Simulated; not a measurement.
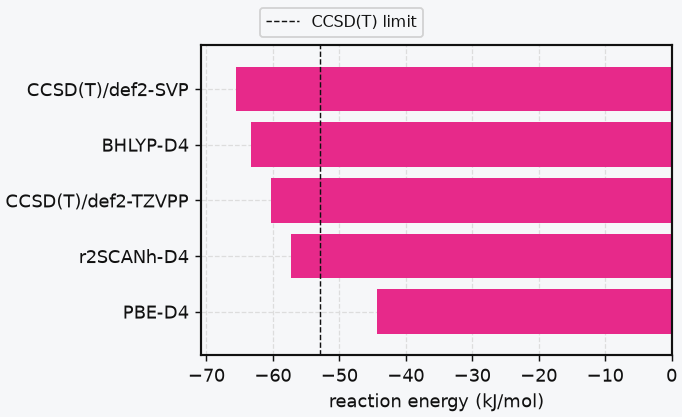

Electronic reaction energy of CH₅FOSeSi (CO[SiH](F)[SeH]) + H₂O (O) → CH₅FO₂Si (CO[SiH](O)F) + H₂Se ([SeH2]) (SMILES in brackets) at several levels (functionals in def2-TZVPP unless a basis is named), isolated molecules at PBE0-D4 triple-zeta geometries, minima by their frequencies, no zero-point or thermal terms. The line is frozen-core CCSD(T) at the basis limit (MP2 extrapolated from triple and quadruple zeta, plus CCSD(T) less MP2 in a smaller set). The distance of CCSD(T)/def2-SVP and CCSD(T)/def2-TZVPP to the limit includes basis error. The limit lies 7.4 kJ/mol from CCSD(T)/def2-TZVPP, so the line itself is uncertain by a part of that.

### Which level comes closest to the line (CCSD(T) limit), and which misses most?

Closest r2SCANh-D4 (−57.2 kJ/mol), against −52.9 kJ/mol; farthest CCSD(T)/def2-SVP (−65.5 kJ/mol).

### Give the values.

```csv
level,kJ/mol,less CCSD(T) limit
CCSD(T)/def2-SVP,−65.5,−12.6
BHLYP-D4,−63.4,−10.4
CCSD(T)/def2-TZVPP,−60.3,−7.4
r2SCANh-D4,−57.2,−4.3
PBE-D4,−44.3,8.7
CCSD(T) limit,−52.9,0.0
```

Note: no scalar relativity up to krypton; outer-core shells are correlated without core-valence functions, which makes the correlated values less sure; one conformer of each flexible molecule.
